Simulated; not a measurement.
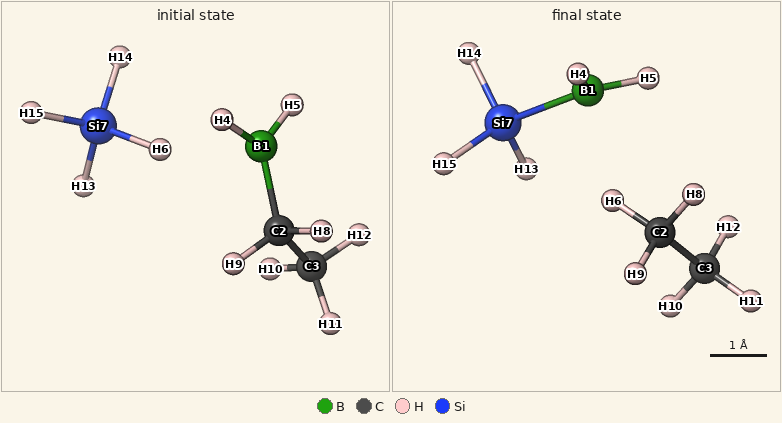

The two relaxed end points of a path for C$_{2}$H$_{11}$BSi, made up of C2H7B and SiH$_{4}$. A ball-and-stick model, seen from a free direction.

Computed with an electronic-structure code, RKS B3LYP/def2-SVP.

Settings: 7 movable images; climbing image; force threshold 0.05 eV/Å; iteration limit 60.

Start:
```xyz
15

B     0.9300   -0.2952    1.1189
C     0.8231   -1.4522    0.0774
C     1.1014   -1.1520   -1.3990
H     0.4546   -0.4222    2.2237
H     1.6067    0.6839    0.8977
H    -0.9638    0.9325    0.4557
Si   -1.9944    2.0071    0.3525
H     1.6220   -2.1243    0.4821
H    -0.0984   -2.0468    0.2068
H     0.3030   -0.5262   -1.8314
H     1.1621   -2.0686   -2.0084
H     2.0477   -0.6015   -1.5259
H    -2.6320    1.9354   -0.9926
H    -1.3399    3.3323    0.5325
H    -3.0221    1.7981    1.4101
```

End:
```xyz
15

B     0.2387    1.0620    1.3844
C     0.4415   -1.5300   -0.1410
C     0.8931   -1.3176   -1.5831
H     0.2237    0.4421    2.4194
H     1.3121    1.2734    0.8766
H    -0.1280   -0.6504    0.2324
Si   -1.4373    1.9398    0.6711
H     1.2895   -1.6915    0.5407
H    -0.2430   -2.3875   -0.0395
H     0.0376   -1.1483   -2.2561
H     1.4399   -2.1977   -1.9587
H     1.5636   -0.4482   -1.6720
H    -1.4134    2.1670   -0.8073
H    -1.5241    3.2876    1.3285
H    -2.6940    1.1996    1.0047
```

**Predict the minimum-energy path and its barrier.**

Forward barrier 0.83 eV, backward barrier 0.60 eV, with image 4 at the top; the reaction energy is +0.23 eV. Breaking: B1–C2 (1.56 → 1.83 at the top → 3.01 Å), H6–Si7 (1.49 → 2.01 at the top → 2.94 Å). Forming: B1–Si7 (3.80 → 2.09 at the top → 2.02 Å), C2–H6 (3.00 → 1.45 at the top → 1.11 Å). The band converged in 17 iterations. The largest component of the band force went from 2.3 to 0.04 eV/Å. The climbing image converged on the top of the path. Its vibrational analysis gives one imaginary mode (967i cm⁻¹), as a transition state must have.

Energies of the converged images:

```
image  path (Å)  E (eV)
    0      0.00   0.000
    1      1.04  -0.002
    2      2.08   0.001
    3      3.12   0.046
    4      4.16   0.832
    5      4.64   0.477
    6      5.11   0.293
    7      5.59   0.238
    8      6.06   0.229
```

The geometry at the top of the path:

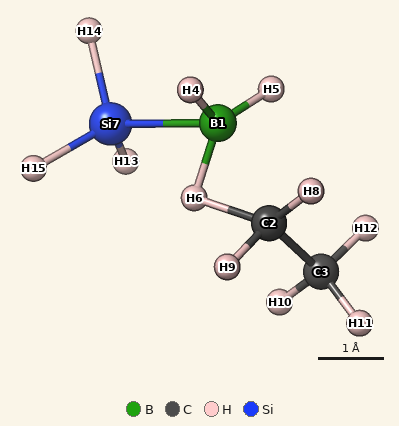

Limits of the set-up: the start holds two separate molecules, 2.4 Å apart at their closest, whose relative position is a soft coordinate and is computed without a dispersion correction.

Cost: 3.1 min on 2 threads of Intel(R) Xeon(R) 6975P-C (Granite Rapids) (shared host), peak memory 0.27 GiB.
